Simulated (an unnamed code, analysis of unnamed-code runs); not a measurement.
# Migration in MgH2 (P4_2/mnm): V_Mg hop (3.0 Å), charge −2

How high is the barrier when Mg changes place in MgH2 (P4_2/mnm)? The case: V_Mg hop (3.0 Å), charge −2, in a cell of 72 host atoms with 1 Mg taken out.

Program: the unnamed code. Level of theory: plane-wave PAW DFT, r2SCAN; nudged elastic band between two relaxed defect structures at fixed charge in a uniform background. Results are calculated unless marked as measured.

## Step 1: Set-up

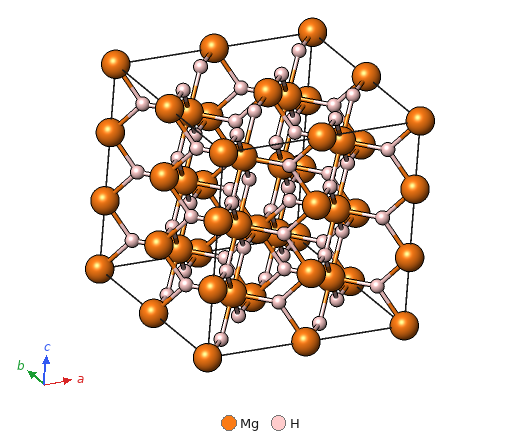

The cell as given, from a free direction (magnesium orange, hydrogen pink). Some periodic images of atoms are drawn too.

The cell holds 71 atoms: 23 Mg and 48 H. Its edges and angles: a = 8.970 Å, b = 8.970 Å, c = 8.990 Å, α = 90.0°, β = 90.0°, γ = 90.0°. It derives from MgH2 (space group P4_2/mnm). Nearest the centre at fractional (0.500, 0.500, 0.500): H28 at 1.24 Å, H48 at 1.24 Å, Mg62 at 1.50 Å, H70 at 2.44 Å, H15 at 2.44 Å, H65 at 2.44 Å, H9 at 2.44 Å, Mg61 at 3.17 Å. The cell carries charge −2.

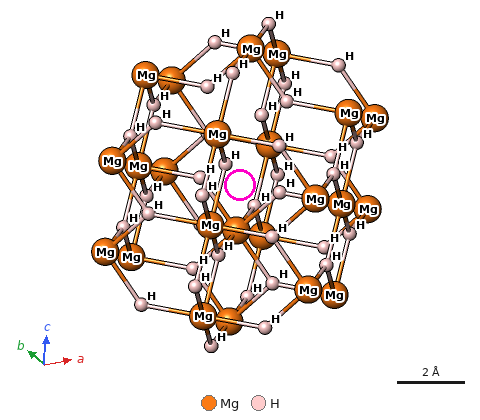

The atoms within 5 Å of the centre. A ring marks the middle of the ideal hop wherever no atom is near it.

The cell's shortest repeat is 9.0 Å.

## Step 2: Relaxation of the start point, charge −2

The ends come first: from an unrelaxed start the top is counted from too high an energy, and the barrier comes out too low. Small random displacements break the symmetry of the ideal sites, so that the defect can distort if it gains by it. The charge of −2 is set by the electron count, and a uniform background keeps the cell neutral.

The input, qm2.start/input.yaml:

```yaml
crystal:
  lattice:
    - [8.97000988, 0.0, 0.0]
    - [0.0, 8.97000988, 0.0]
    - [0.0, 0.0, 8.98962369]
  atoms:
    - { symbol: Mg, position: [0.25, 0.25, 0.16666667] }
    - { symbol: Mg, position: [0.0, 0.0, 0.0] }
    - { symbol: H, position: [0.34769609, 0.34769609, 0.0] }
    - { symbol: H, position: [0.40230391, 0.09769609, 0.16666667] }
    - { symbol: H, position: [0.15230391, 0.15230391, 0.0] }
    - { symbol: H, position: [0.09769609, 0.40230391, 0.16666667] }
    - { symbol: Mg, position: [0.25, 0.25, 0.5] }
    - { symbol: Mg, position: [0.0, 0.0, 0.33333333] }
    - { symbol: H, position: [0.34769609, 0.34769609, 0.33333333] }
    - { symbol: H, position: [0.40230391, 0.09769609, 0.5] }
    - { symbol: H, position: [0.15230391, 0.15230391, 0.33333333] }
    - { symbol: H, position: [0.09769609, 0.40230391, 0.5] }
    - { symbol: Mg, position: [0.25, 0.25, 0.83333333] }
    - { symbol: Mg, position: [0.0, 0.0, 0.66666667] }
    - { symbol: H, position: [0.34769609, 0.34769609, 0.66666667] }
    - { symbol: H, position: [0.40230391, 0.09769609, 0.83333333] }
    - { symbol: H, position: [0.15230391, 0.15230391, 0.66666667] }
    - { symbol: H, position: [0.09769609, 0.40230391, 0.83333333] }
    - { symbol: Mg, position: [0.25, 0.75, 0.16666667] }
    - { symbol: Mg, position: [0.0, 0.5, 0.0] }
    - { symbol: H, position: [0.34769609, 0.84769609, 0.0] }
    - { symbol: H, position: [0.40230391, 0.59769609, 0.16666667] }
    - { symbol: H, position: [0.15230391, 0.65230391, 0.0] }
    - { symbol: H, position: [0.09769609, 0.90230391, 0.16666667] }
    - { symbol: Mg, position: [0.25, 0.75, 0.5] }
    - { symbol: Mg, position: [0.0, 0.5, 0.33333333] }
    - { symbol: H, position: [0.34769609, 0.84769609, 0.33333333] }
    - { symbol: H, position: [0.40230391, 0.59769609, 0.5] }
    - { symbol: H, position: [0.15230391, 0.65230391, 0.33333333] }
    - { symbol: H, position: [0.09769609, 0.90230391, 0.5] }
    - { symbol: Mg, position: [0.25, 0.75, 0.83333333] }
    - { symbol: Mg, position: [0.0, 0.5, 0.66666667] }
    - { symbol: H, position: [0.34769609, 0.84769609, 0.66666667] }
    - { symbol: H, position: [0.40230391, 0.59769609, 0.83333333] }
    - { symbol: H, position: [0.15230391, 0.65230391, 0.66666667] }
    - { symbol: H, position: [0.09769609, 0.90230391, 0.83333333] }
    - { symbol: Mg, position: [0.75, 0.25, 0.16666667] }
    - { symbol: Mg, position: [0.5, 0.0, 0.0] }
    - { symbol: H, position: [0.84769609, 0.34769609, 0.0] }
    - { symbol: H, position: [0.90230391, 0.09769609, 0.16666667] }
    - { symbol: H, position: [0.65230391, 0.15230391, 0.0] }
    - { symbol: H, position: [0.59769609, 0.40230391, 0.16666667] }
    - { symbol: Mg, position: [0.75, 0.25, 0.5] }
    - { symbol: Mg, position: [0.5, 0.0, 0.33333333] }
    - { symbol: H, position: [0.84769609, 0.34769609, 0.33333333] }
    - { symbol: H, position: [0.90230391, 0.09769609, 0.5] }
    - { symbol: H, position: [0.65230391, 0.15230391, 0.33333333] }
    - { symbol: H, position: [0.59769609, 0.40230391, 0.5] }
    - { symbol: Mg, position: [0.75, 0.25, 0.83333333] }
    - { symbol: Mg, position: [0.5, 0.0, 0.66666667] }
    - { symbol: H, position: [0.84769609, 0.34769609, 0.66666667] }
    - { symbol: H, position: [0.90230391, 0.09769609, 0.83333333] }
    - { symbol: H, position: [0.65230391, 0.15230391, 0.66666667] }
    - { symbol: H, position: [0.59769609, 0.40230391, 0.83333333] }
    - { symbol: Mg, position: [0.75, 0.75, 0.16666667] }
    - { symbol: Mg, position: [0.5, 0.5, 0.0] }
    - { symbol: H, position: [0.84769609, 0.84769609, 0.0] }
    - { symbol: H, position: [0.90230391, 0.59769609, 0.16666667] }
    - { symbol: H, position: [0.65230391, 0.65230391, 0.0] }
    - { symbol: H, position: [0.59769609, 0.90230391, 0.16666667] }
    - { symbol: Mg, position: [0.75, 0.75, 0.5] }
    - { symbol: Mg, position: [0.5, 0.5, 0.33333333] }
    - { symbol: H, position: [0.84769609, 0.84769609, 0.33333333] }
    - { symbol: H, position: [0.90230391, 0.59769609, 0.5] }
    - { symbol: H, position: [0.65230391, 0.65230391, 0.33333333] }
    - { symbol: H, position: [0.59769609, 0.90230391, 0.5] }
    - { symbol: Mg, position: [0.75, 0.75, 0.83333333] }
    - { symbol: H, position: [0.84769609, 0.84769609, 0.66666667] }
    - { symbol: H, position: [0.90230391, 0.59769609, 0.83333333] }
    - { symbol: H, position: [0.65230391, 0.65230391, 0.66666667] }
    - { symbol: H, position: [0.59769609, 0.90230391, 0.83333333] }
total_charge: -2
basis:
  ecutwfc: 500
  xc_grid: 2
hamiltonian:
  xc: r2scan
kpoints:
  mp_grid: { grid: [1, 1, 1] }
scf:
  occupations: { method: fixed }
  max_iter: 150
output:
  forces: true
relax:
  f_tol: 0.02
  max_steps: 70
  random_displacement: { amplitude: 0.03, seed: 2212 }
```

Started as:

```
$ dft run input.yaml --threads 4 --pin off --max-ram 14131MiB --backend cpu --events-out ev --progress --plain --runs-dir out
```

Numbers of over 12 decimals in the logs are rounded to 6 here.

Output:

```text
[... repeated set-up lines and file paths are left out, and long positions are rounded to six places ...]
The last accepted step is kept in <dir> (removed where the run ends without a failure and the disk answers)
Engine: dft, aarch64-unknown-linux-gnu
Pseudopotentials: kind: paw
Pseudopotential: Mg, paw, valence charge 10, recommended cutoff 500 eV (meta_gga), Mg.paw
Pseudopotential: H, paw, valence charge 1, recommended cutoff 500 eV (meta_gga), H.paw
Functional definition: r2SCAN
  parameter k0 = 0.174
  parameter k1 = 0.065
  parameter a1 = 4.9479
  exchange = r2scan_x(k0 = k0, k1 = k1, a1 = a1)
  correlation = r2scan_c
Crystal: 71 atoms, lattice volume = 723.315 Å³
Basis set: ecut = 500 eV, 18333 PW (Γ), exchange–correlation on 144×144×144 points (8 copies of the dense FFT grid, shifted against one another)
Bands: 211, of which v1, the nominal top of the filled ones, is band 140 counted from 1 (139 counted from 0)
Symmetry: 1 space group operations
k-points: 1
Non-local potential: Mg, projectors of the file, l = 0: 3, l = 1: 2, l = 2: 1
Non-local potential: H, projectors of the file, l = 0: 2, l = 1: 1
PAW form: soft (Blöchl's): semilocal exchange-correlation on the pseudo side does not see the compensation charge
PAW frozen core: Mg, regenerated for the run's functional (the file was generated under x = pbe(κ = 0.804, μ = 0.219515), c = pbe(β = 0.066725))
PAW one-centre angular grid: Mg, 302 points (default); XC on 224 Gauss nodes
PAW one-centre angular grid: H, 302 points (default); XC on 160 Gauss nodes
Initial density: superposition of atomic densities (neutral atoms scaled as one to the charged cell's electrons: chi_scale 0, normalization atom), corrected by the library's trained network
Initial wavefunctions: pseudopotential atomic-orbital guess
Functional: x = r2scan, c = r2scan; τ floored in thin density (d = 2e-4 eV/Å³)
SCF iter   1: F=—  HF=-45079.156965 eV  |F-HF|=—  |Δ(HF+E_count)|=         —  Δρ=1.34e-2  dr2=1.77e0  dr2_τ=1.34e-1  ethr=1.77e-3  ⟨swp⟩=7.0  Hψ=589  notcnv=0  defer=67
preconditioner: auto → Resta (q_TF=auto, 2.329 Å⁻¹)  ε∞=2.4  [insulator: Δε(μ)=4.452 eV  Ē_g=11.513 eV  n_scr=170 (ndim 8)  ℏωp=13.5 eV  f_vac=0.002  ε∞_Penn≈2.4]
SCF iter   2: F=—  HF=-45079.206985 eV  |F-HF|=—  |Δ(HF+E_count)|=   5.00e-2  Δρ=6.97e-3  dr2=4.94e-1  dr2_τ=2.34e-3  ethr=6.33e-4  ⟨swp⟩=2.0  Hψ=264  notcnv=0  defer=67
SCF iter   3: F=—  HF=-45079.078910 eV  |F-HF|=—  |Δ(HF+E_count)|=   1.28e-1  Δρ=1.34e-3  dr2=1.05e-2  dr2_τ=2.90e-4  ethr=1.76e-4  ⟨swp⟩=5.0  Hψ=339  notcnv=0  defer=36
automatic band count: iteration 3 solves 179 bands in place of 211: the levels show a gap, and the empty bands left out lie too high to hold charge; the band table lists the bands solved (type scf.n_extra_bands for more)
SCF iter   4: F=—  HF=-45079.082445 eV  |F-HF|=—  |Δ(HF+E_count)|=   3.53e-3  Δρ=2.40e-4  dr2=5.33e-4  dr2_τ=1.50e-5  ethr=3.76e-6  ⟨swp⟩=2.0  Hψ=220  notcnv=0  defer=37
SCF iter   5: F=—  HF=-45079.082825 eV  |F-HF|=—  |Δ(HF+E_count)|=   3.80e-4  Δρ=4.08e-5  dr2=1.52e-5  dr2_τ=3.00e-7  ethr=1.90e-7  ⟨swp⟩=2.0  Hψ=284  notcnv=0  defer=36
SCF iter   6: F=-45079.082834 eV  HF=-45079.082834 eV  |F-HF|=2.38e-7  |Δ(HF+E_count)|=   9.41e-6  Δρ=9.39e-6  dr2=4.56e-7  dr2_τ=1.01e-8  ethr=3.57e-9  ⟨swp⟩=4.0  Hψ=468  notcnv=0
SCF 1 converged in 6 iterations: F = -45079.082834 eV  dr2 = 4.56e-7
  greatest PAW one-centre occupation: 1.000 electrons in one spin orbital (limit 2), on the Mg atom at site 18 (counted from 0), in its partial waves of l = 0
relax step   1: F+E_penalty+E_count = -45079.08283442 eV  Δ(F+E_penalty+E_count) = +0.000e0 eV  max|allowed force component| = 1.443e0 eV/Å  Δτ_max = 0.0000 Å  (6 SCF iters, dr2 threshold 1.00e-5 eV, accepted)
[... the SCF cycles and remarks between the steps are left out from here to the last step ...]
relax step   2: F+E_penalty+E_count = -45080.01353584 eV  Δ(F+E_penalty+E_count) = -9.307e-1 eV  max|allowed force component| = 6.912e-1 eV/Å  Δτ_max = 0.1946 Å  (6 SCF iters, dr2 threshold 1.00e-4 eV, accepted)
relax step   3: F+E_penalty+E_count = -45080.22426033 eV  Δ(F+E_penalty+E_count) = -2.107e-1 eV  max|allowed force component| = 2.828e-2 eV/Å  Δτ_max = 0.0705 Å  (5 SCF iters, dr2 threshold 2.99e-5 eV, accepted)
relax step   4: F+E_penalty+E_count = -45080.22426061 eV  Δ(F+E_penalty+E_count) = -2.824e-7 eV  max|allowed force component| = 2.836e-2 eV/Å  Δτ_max = 0.0000 Å  (3 SCF iters, accepted)
SCF iter   1: F=—  HF=-45080.224600 eV  |F-HF|=—  |Δ(HF+E_count)|=         —  Δρ=6.50e-4  dr2=2.76e-3  dr2_τ=1.17e-3  ethr=9.70e-6  ⟨swp⟩=4.0  Hψ=249  notcnv=0  defer=37
automatic band count: iteration 1 solves 179 bands in place of 211: the levels show a gap, and the empty bands left out lie too high to hold charge; the band table lists the bands solved (type scf.n_extra_bands for more)
SCF iter   2: F=—  HF=-45080.225820 eV  |F-HF|=—  |Δ(HF+E_count)|=   1.22e-3  Δρ=3.50e-4  dr2=8.74e-4  dr2_τ=6.32e-6  ethr=9.87e-7  ⟨swp⟩=2.0  Hψ=321  notcnv=0  defer=37
SCF iter   3: F=—  HF=-45080.225683 eV  |F-HF|=—  |Δ(HF+E_count)|=   1.37e-4  Δρ=2.59e-5  dr2=6.31e-6  dr2_τ=2.23e-7  ethr=3.12e-7  ⟨swp⟩=2.0  Hψ=194  notcnv=0  defer=34
SCF iter   4: F=—  HF=-45080.226062 eV  |F-HF|=—  |Δ(HF+E_count)|=   3.79e-4  Δρ=8.97e-6  dr2=8.37e-7  dr2_τ=1.75e-8  ethr=2.25e-9  ⟨swp⟩=2.0  Hψ=211  notcnv=0  defer=33
SCF iter   5: F=-45080.226062 eV  HF=-45080.226062 eV  |F-HF|=1.76e-8  |Δ(HF+E_count)|=   3.44e-7  Δρ=1.91e-6  dr2=3.29e-8  dr2_τ=5.17e-10  ethr=3.57e-11  ⟨swp⟩=3.0  Hψ=553  notcnv=0
SCF 5 converged in 5 iterations: F = -45080.226062 eV  dr2 = 3.29e-8
relax step   5: F+E_penalty+E_count = -45080.22606245 eV  Δ(F+E_penalty+E_count) = -1.802e-3 eV  max|allowed force component| = 3.898e-3 eV/Å  Δτ_max = 0.0096 Å  (5 SCF iters, accepted)
SCF converged after 5 iterations
the last check of whether an eigenvalue changes by more than its tolerance under the output density was not made (final_scf_spared)
Free energy (F): -45080.226062 eV
Harris-Foulkes:  -45080.226062 eV  (|F-HF|=1.76e-8)
Internal energy: -45080.226062 eV  (E = F + TS)
E sigma→0 (E₀):  -45080.226062 eV
Fermi energy:    1.577732 eV
--- Per-component energies (eV) ---
  E_band       = -9054.538204
  E_kinetic    = 2445.346483
  E_local      = -40370.494321  (includes V_loc(G=0)·N_el)
  E_nonlocal   = 2268.871973
  E_hartree    = 14548.096824
  E_xc         = -1096.685582
  E_vxc        = -1556.276990  (∫ρ·V_xc dr)
  E_paw        = -6836.053806  (= ΣΔE_a)
  E_vpaw       = -1022.071764  (= ΣTr[D̂ρ^β])
  E_aug_tail   = -0.022640  (compensation charges beyond the density's cutoff)
  E_vtau       = 83.914997  (kinetic-family band-sum trace: ∫τ·v_τ [+ j·A + Jᵃ·Aᵃ] dr)
  E_ewald      = -16038.682206
  E_core_change = -0.602788  (= ΣΔE_core)
  E_smearing   = -0.000000  (= −TS)
  E_closure    = 0.000000  (closes the sum)
  E_deformation_potential = -19.612567  (in the stress; not in F)
  Σ components = -45080.226062   (vs F -45080.226062, Δ=0.00e0)
--- Forces (eV/Å), atoms counted from 1 ---
  atom   1  Mg    -0.00001444    -0.00010981    -0.00026355
  atom   2  Mg     0.00008635     0.00024989     0.00048563
  [... 4 atoms left out ...]
  atom   7  Mg     0.00072500     0.00026175     0.00033445
  [... 1 atom left out ...]
  atom   9  H     -0.00122047    -0.00135576     0.00025858
  [... 5 atoms left out ...]
  atom  15  H     -0.00049749     0.00121498    -0.00022185
  [... 9 atoms left out ...]
  atom  25  Mg     0.00021518     0.00032030    -0.00053322
  [... 2 atoms left out ...]
  atom  28  H      0.00011776    -0.00081178     0.00208998
  [... 14 atoms left out ...]
  atom  43  Mg     0.00019750    -0.00021921    -0.00072895
  [... 4 atoms left out ...]
  atom  48  H     -0.00099367     0.00036615     0.00241438
  [... 13 atoms left out ...]
  atom  62  Mg     0.00028884     0.00029074    -0.00388669
  [... 2 atoms left out ...]
  atom  65  H      0.00121622     0.00102029     0.00084440
  [... 4 atoms left out ...]
  atom  70  H     -0.00053245     0.00006155    -0.00026075
  [... 1 atom left out ...]
  max |Σ_I F_I| component: 3.32e-3 eV/Å
--- Relaxed structure (5 steps of the walk, 5 accepted, 0 SCFs on fresh bases) ---
  F+E_penalty+E_count = -45080.22606245 eV   max|allowed force component| = 3.898e-3 eV/Å
  atoms:
    - { symbol: Mg, position: [0.249672, 0.249861, 0.166899] }
    - { symbol: Mg, position: [-0.000336, -0.000124, -0.000157] }
    [... 4 atoms left out ...]
    - { symbol: Mg, position: [0.254956, 0.255160, 0.503776] }
    [... 1 atom left out ...]
    - { symbol: H, position: [0.344931, 0.345122, 0.330548] }
    [... 5 atoms left out ...]
    - { symbol: H, position: [0.341190, 0.341166, 0.666905] }
    [... 9 atoms left out ...]
    - { symbol: Mg, position: [0.252088, 0.747448, 0.499467] }
    [... 2 atoms left out ...]
    - { symbol: H, position: [0.393274, 0.606355, 0.479904] }
    [... 14 atoms left out ...]
    - { symbol: Mg, position: [0.747246, 0.252312, 0.499483] }
    [... 4 atoms left out ...]
    - { symbol: H, position: [0.606185, 0.393507, 0.479870] }
    [... 13 atoms left out ...]
    - { symbol: Mg, position: [0.499652, 0.499867, 0.343377] }
    [... 2 atoms left out ...]
    - { symbol: H, position: [0.654381, 0.654631, 0.330495] }
    [... 4 atoms left out ...]
    - { symbol: H, position: [0.658251, 0.658396, 0.666916] }
    [... 1 atom left out ...]
```

The job ended after 25 s (4 threads of Arm Neoverse V1, shared host; peak memory 0.99 GiB; 96 s of CPU time).

Relaxation path:

```csv
step,energy less that of the first step (eV),largest force component (eV/Å)
1,0.0000,1.4429
2,-0.9307,0.6912
3,-1.1414,0.0283
4,-1.1414,0.0284
5,-1.1432,0.0039
```

The atoms that moved most (Å, from the sites as typed, ahead of the random displacement, the mean shift of all atoms taken out):

```csv
atom,dx,dy,dz,length
H48,0.079,-0.078,-0.183,0.214
H28,-0.078,0.079,-0.183,0.214
H34,-0.079,0.078,0.183,0.214
H54,0.080,-0.077,0.183,0.214
H39,0.076,-0.059,0.031,0.101
H45,0.076,-0.059,-0.030,0.100
H27,-0.059,0.075,-0.030,0.100
H23,-0.075,0.058,0.030,0.100
```

Neighbours of Mg62 at the end:

```csv
atom,distance (Å)
H48,1.825
H28,1.825
H9,1.966
H65,1.966
H22,2.011
H42,2.011
Mg56,3.173
Mg61,3.422
Mg7,3.423
Mg25,3.440
Mg43,3.440
```

Numbers from this step:

| Property | Result |
| --- | --- |
| free energy | -45080.2261 eV |
| r.m.s. move of the farther half of the atoms | 0.03842 Å |
| largest move from the ideal geometry of this structure, a common shift of the far atoms taken out | 0.2257 Å |

The relaxation gained 1.143 eV and ended with a largest force component of 0.0039 eV/Å.

(Part 1 of 3 ends here.)

[Logs are printed without paths, hosts, clocks, repeated set-up lines and the standing remarks that a program may print on its own settings, such as how far it seeks lower states.]

[Hosts, paths, dates, database ids (printed as entryN), source tags and the programs' standing remarks are cut or masked in the printed files.]
